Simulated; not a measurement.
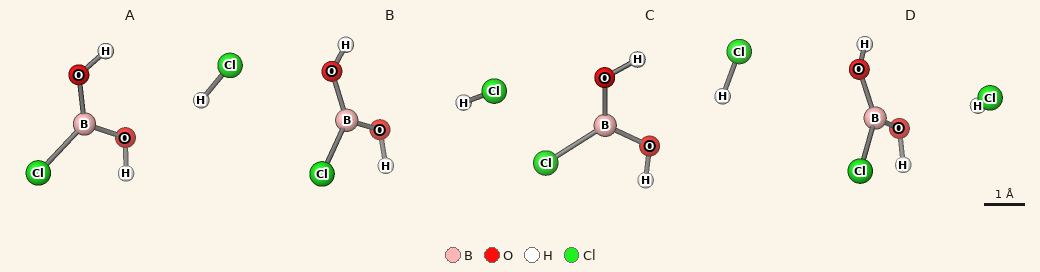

4 geometries from one relaxation of BH3O2Cl2, in shuffled order. Style: ball-and-stick. Shown at a tilt.

The run was meant to prepare an end point of a later path (reaction) calculation, from a guessed geometry; whether the relaxed structure still is that end point isn't judged here.

These are results of an electronic-structure code, RHF/def2-SVP, not measurements. Settings: no spin polarisation; force threshold 0.03 eV/Å; at most 50 steps.

Put them in the order of the run, from the start to the converged end.

Answer. D, B, A, C. They are steps 0, 7, 14, 21, at +0.278 eV, +0.098 eV, +0.047 eV relative to the last. After 19 accepted moves (21 points after the start) the energy has fallen by 0.278 eV. Largest force component: 1.1 eV/Å at the start, 0.015 eV/Å at the end. The line search rejected the trial steps at points 5, 12 of the run, counted from 0. The largest move after the best rigid fit is that of a Cl atom, 1.81 Å. Largest moves by element: Cl 1.81 Å, H 1.27 Å, O 0.81 Å, B 0.31 Å. Some distances before and after: Cl–H 1.319 → 1.277 Å, B–O 1.379 → 1.355 Å, B–Cl 1.777 → 1.782 Å. Cost: 37 s on 1 thread of Arm Neoverse V2 (shared host), peak memory 0.17 GiB.

Limits of the set-up: the start holds two separate molecules, 2.2 Å apart at their closest, whose relative position is a soft coordinate and is computed without a dispersion correction; Hartree-Fock leaves out electron correlation.
